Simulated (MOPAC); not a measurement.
**C2H7ISi (SMILES C[SiH](C)I) at PM6-D3H4X**

Aim: the adiabatic ionisation energy of C2H7ISi at PM6-D3H4X, from 2 runs. 

The results are computed with MOPAC 23.2.5.

8 further runs of the same task are left out: 8 set aside as unsound or not needed.

## 1. The structure to begin with

C2H7ISi: 11 atoms, total charge 0, spin state singlet. As SMILES, `C[SiH](C)I`. All atoms were displaced at random from a relaxed shape. The run starts from this shape.

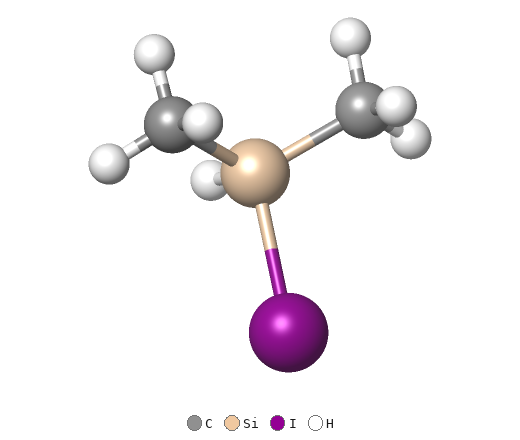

The structure, seen from a chosen angle (carbon grey, silicon light orange, iodine purple, hydrogen white).

## 2. A structure relaxation at PM6-D3H4X

File input.mop:

```
PM6-D3H4X GNORM=0.01 BONDS DISP CYCLES=300 MULLIK THREADS=1 AUX(PRECISION=6)
optimise of C2H7ISi
C[SiH](C)I
C -0.877185 1 1.317287 1 -0.114425 1
Si -0.441502 1 -0.466579 1 -0.103801 1
C 1.315933 1 -0.807753 1 0.445848 1
I -0.711498 1 -1.343769 1 -2.398074 1
H -0.195085 1 1.887810 1 -0.730430 1
H -0.786044 1 1.730405 1 0.922372 1
H -1.889167 1 1.501601 1 -0.432299 1
H -1.405139 1 -1.263911 1 0.727862 1
H 2.020452 1 -0.278796 1 -0.188639 1
H 1.449544 1 -0.462116 1 1.480618 1
H 1.552592 1 -1.871695 1 0.425750 1
```

Run with:

```bash
$ mopac input.mop
```

input.out:

```text
MOPAC v23.2.5
PM6-D3H4X CALCULATION RESULTS
[...]
 *  GNORM      - EXIT WHEN GRADIENT NORM DROPS BELOW 0.010
[...]
           Empirical Formula: C2 H7 Si I  =    11 atoms
      MOLECULAR POINT GROUP   :   Cs
[...]
 CYCLE:     1 TIME:   0.016 TIME LEFT:  2.00D  GRAD.:    66.390 HEAT: -19.23762
[...]
 CYCLE:    58 TIME:   0.008 TIME LEFT:  2.00D  GRAD.:     0.036 HEAT: -22.04136
[...]
     SCF FIELD WAS ACHIEVED
[...]
                              SUM =        -22.04136 KCAL/MOL = FINAL HEAT OF FORMATION
          TOTAL ENERGY            =       -663.43871 EV
          ELECTRONIC ENERGY       =      -2043.25241 EV
          CORE-CORE REPULSION     =       1379.81370 EV
          COSMO AREA              =        141.58 SQUARE ANGSTROMS
          COSMO VOLUME            =        138.58 CUBIC ANGSTROMS
          GRADIENT NORM           =          0.03603          =       0.01086 PER ATOM
          IONIZATION POTENTIAL    =          9.437265 EV
          HOMO LUMO ENERGIES (EV) =         -9.437 -0.556
          NO. OF FILLED LEVELS    =         13
          MOLECULAR WEIGHT        =        186.0673         POINT GROUP:  Cs
[...]
              NET ATOMIC CHARGES AND DIPOLE CONTRIBUTIONS
  ATOM NO.   TYPE          CHARGE      No. of ELECS.   s-Pop       p-Pop       d-Pop
    1          C          -0.723239        4.7232     1.08404     3.63920
    2         Si           0.501549        3.4985     1.15197     1.68646     0.66002
    3          C          -0.723224        4.7232     1.08404     3.63918
    4          I          -0.279241        7.2792     1.91923     5.35789     0.00212
    5          H           0.195339        0.8047     0.80466
    6          H           0.193532        0.8065     0.80647
    7          H           0.199573        0.8004     0.80043
    8          H           0.047290        0.9527     0.95271
    9          H           0.195331        0.8047     0.80467
   10          H           0.193517        0.8065     0.80648
   11          H           0.199574        0.8004     0.80043
 DIPOLE           X         Y         Z       TOTAL
 POINT-CHG.     0.056     0.889     3.251     3.371
 HYBRID         0.704     0.500    -0.859     1.218
 SUM            0.760     1.389     2.392     2.868
[...]
 * JOB ENDED NORMALLY *
[...]
```

Wall time 0.28 s (1 thread of Intel Xeon Platinum 8488C (Sapphire Rapids), shared host).

The path in brief:

```
step  energy from the first frame kept (eV)  largest force (eV/Å)
   0                                 0.0000                1.2526
   3                                -0.1080                0.3387
   6                                -0.1149                0.0872
   9                                -0.1184                0.0603
  12                                -0.1202                0.0544
  15                                -0.1212                0.0423
  18                                -0.1215                0.0087
  21                                -0.1215                0.0069
  24                                -0.1216                0.0073
  27                                -0.1216                0.0037
  30                                -0.1216                0.0023
  33                                -0.1216                0.0017
  36                                -0.1216                0.0032
  39                                -0.1216                0.0020
  42                                -0.1216                0.0009
  45                                -0.1216                0.0010
  48                                -0.1216                0.0023
  51                                -0.1216                0.0009
  54                                -0.1216                0.0060
  57                                -0.1216                0.0007
```

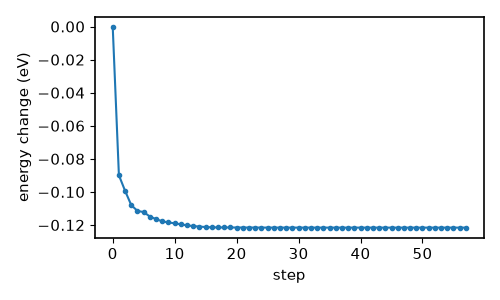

Energy along the run.

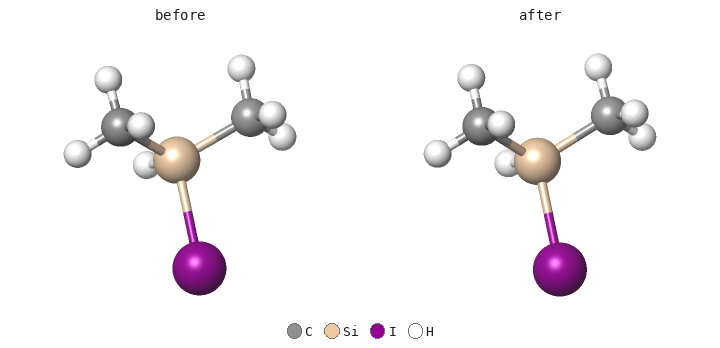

Before and after, at one scale.

After the run. Bond lengths: C1–Si2 1.856 Å, Si2–C3 1.856 Å, Si2–I4 2.460 Å, C1–H5 1.117 Å, C1–H6 1.120 Å, C1–H7 1.120 Å, Si2–H8 1.474 Å, C3–H9 1.117 Å, C3–H10 1.120 Å, C3–H11 1.120 Å. Some angles: C1–Si2–C3 111.7°, C1–Si2–I4 110.5°, C3–Si2–I4 110.5°, C1–Si2–H8 108.7°, C3–Si2–H8 108.7°, I4–Si2–H8 106.5°, Si2–C1–H5 111.6°, Si2–C1–H6 108.2°, Si2–C1–H7 110.2°, Si2–C3–H9 111.6°.

## 3. The doublet cation: a geometry optimisation at PM6-D3H4X

File run.mop:

```
PM6-D3H4X CHARGE=1 DISP GNORM=0.05 DOUBLET UHF CYCLES=300 AUX(PRECISION=9) THREADS=1
C2H7ISi

C     -0.857652 +1     1.329641 +1    -0.078331 +1
Si    -0.425412 +1    -0.474314 +1    -0.136118 +1
C      1.303784 +1    -0.785309 +1     0.461926 +1
I     -0.721813 +1    -1.359260 +1    -2.412563 +1
H     -0.184091 +1     1.935694 +1    -0.731282 +1
H     -0.751573 +1     1.680992 +1     0.980280 +1
H     -1.915729 +1     1.485141 +1    -0.409833 +1
H     -1.364713 +1    -1.214299 +1     0.725461 +1
H      2.059325 +1    -0.260296 +1    -0.171203 +1
H      1.383666 +1    -0.406696 +1     1.513403 +1
H      1.525586 +1    -1.882713 +1     0.451480 +1
```

Run with:

```bash
$ mopac run.mop
```

run.out:

```text
MOPAC v23.2.5
PM6-D3H4X CALCULATION RESULTS
[...]
 *  GNORM      - EXIT WHEN GRADIENT NORM DROPS BELOW 0.050
[...]
           Empirical Formula: C2 H7 Si I  =    11 atoms
      MOLECULAR POINT GROUP   :   Cs
[...]
 CYCLE:     1 TIME:   0.023 TIME LEFT:  2.00D  GRAD.:    80.898 HEAT:  183.2322
[...]
 CYCLE:    84 TIME:   0.000 TIME LEFT:  2.00D  GRAD.:     0.038 HEAT:  174.9010
[...]
     SCF FIELD WAS ACHIEVED
[...]
                              SUM =        174.90100 KCAL/MOL = FINAL HEAT OF FORMATION
          TOTAL ENERGY            =       -654.90787 EV
          ELECTRONIC ENERGY       =      -2009.50885 EV
          CORE-CORE REPULSION     =       1354.60098 EV
          COSMO AREA              =        144.56 SQUARE ANGSTROMS
          COSMO VOLUME            =        141.69 CUBIC ANGSTROMS
          GRADIENT NORM           =          0.03756          =       0.01132 PER ATOM
          IONIZATION POTENTIAL    =         14.629975 EV
          ALPHA SOMO LUMO (EV)    =        -15.135 -5.227
          BETA  SOMO LUMO (EV)    =        -14.630 -7.561
          NO. OF ALPHA ELECTRONS  =         13
          NO. OF BETA  ELECTRONS  =         12
          MOLECULAR WEIGHT        =        186.0673         POINT GROUP:  Cs
[...]
              NET ATOMIC CHARGES AND DIPOLE CONTRIBUTIONS
  ATOM NO.   TYPE          CHARGE      No. of ELECS.   s-Pop       p-Pop       d-Pop
    1          C          -0.773042        4.7730     1.08789     3.68515
    2         Si           0.847774        3.1522     1.13159     1.46704     0.55360
    3          C          -0.772902        4.7729     1.08791     3.68499
    4          I           0.278424        6.7216     1.95887     4.76078     0.00193
    5          H           0.223646        0.7764     0.77635
    6          H           0.232826        0.7672     0.76717
    7          H           0.229807        0.7702     0.77019
    8          H           0.047182        0.9528     0.95282
    9          H           0.223848        0.7762     0.77615
   10          H           0.232796        0.7672     0.76720
   11          H           0.229642        0.7704     0.77036
 DIPOLE           X         Y         Z       TOTAL
 POINT-CHG.     0.330     1.700     5.355     5.628
 HYBRID         0.673     0.535    -0.606     1.052
 SUM            1.002     2.235     4.749     5.343
[...]
                    (S**2)  =    0.757316
[...]
 * JOB ENDED NORMALLY *
[...]
```

Run time: 0.54 s. Hardware: 1 thread of Intel Xeon Platinum 8488C (Sapphire Rapids), shared host.

Step by step:

```
step  energy from the first frame kept (eV)  largest force (eV/Å)
   0                                 0.0000                2.8371
   4                                -0.3132                0.5382
   8                                -0.3468                0.2463
  12                                -0.3563                0.0892
  16                                -0.3590                0.0455
  20                                -0.3602                0.0194
  24                                -0.3606                0.0133
  28                                -0.3608                0.0090
  32                                -0.3607                0.0358
  36                                -0.3609                0.0065
  40                                -0.3610                0.0050
  44                                -0.3611                0.0093
  48                                -0.3611                0.0076
  52                                -0.3611                0.0033
  56                                -0.3611                0.0035
  60                                -0.3612                0.0113
  64                                -0.3612                0.0088
  68                                -0.3612                0.0031
  72                                -0.3612                0.0012
  76                                -0.3612                0.0039
  80                                -0.3613                0.0014
  83                                -0.3613                0.0010
```

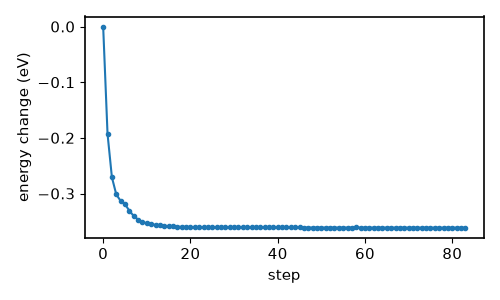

Energy along the run.

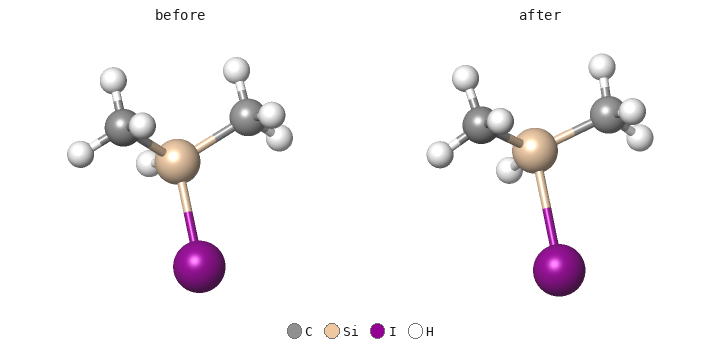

Before and after, at one scale.

After the run. Bond lengths: C1–Si2 1.821 Å, Si2–C3 1.820 Å, Si2–I4 2.791 Å, C1–H5 1.123 Å, C1–H6 1.134 Å, C1–H7 1.127 Å, Si2–H8 1.466 Å, C3–H9 1.123 Å, C3–H10 1.134 Å, C3–H11 1.127 Å. Some angles: C1–Si2–C3 118.8°, C1–Si2–I4 104.7°, C3–Si2–I4 104.8°, C1–Si2–H8 116.2°, C3–Si2–H8 116.1°, I4–Si2–H8 90.1°, Si2–C1–H5 114.3°, Si2–C1–H6 107.8°, Si2–C1–H7 112.4°, Si2–C3–H9 114.3°.

## 4. Outcome

At PM6-D3H4X:

```
                                                               quantity           value
                              run 1, PM6-D3H4X: total energy at the end    -24.38092 Eh
                                        run 1, PM6-D3H4X: dipole moment          2.87 D
                                          run 1, PM6-D3H4X: HOMO energy        -9.44 eV
                                          run 1, PM6-D3H4X: LUMO energy        -0.56 eV
                                        run 1, PM6-D3H4X: HOMO–LUMO gap         8.88 eV
                                    run 1, PM6-D3H4X: dispersion energy    -5.12 kJ/mol
                                    run 1, PM6-D3H4X: heat of formation  -22.0 kcal/mol
                                doublet cation: total energy at the end    -24.06742 Eh
                             doublet cation: HOMO energy (over α and β)       -14.63 eV
                             doublet cation: LUMO energy (over α and β)        -7.56 eV
                                      doublet cation: dispersion energy    -4.83 kJ/mol
                                      doublet cation: heat of formation  174.9 kcal/mol
                                                   doublet cation: ⟨S²⟩           0.757
adiabatic ionisation energy (to the doublet cation, no zero-point term)        8.540 eV
```

**Reading.** The adiabatic ionisation energy (to the doublet cation, no zero-point term) is 8.54 eV (824 kJ/mol). The optimisation (run 1, PM6-D3H4X) took 57 steps and changed the energy by -0.122 eV. Mulliken charges (run 1, PM6-D3H4X) run from -0.93 on C1 to +0.77 on Si2. The optimisation (doublet cation) took 83 steps and changed the energy by -0.361 eV.
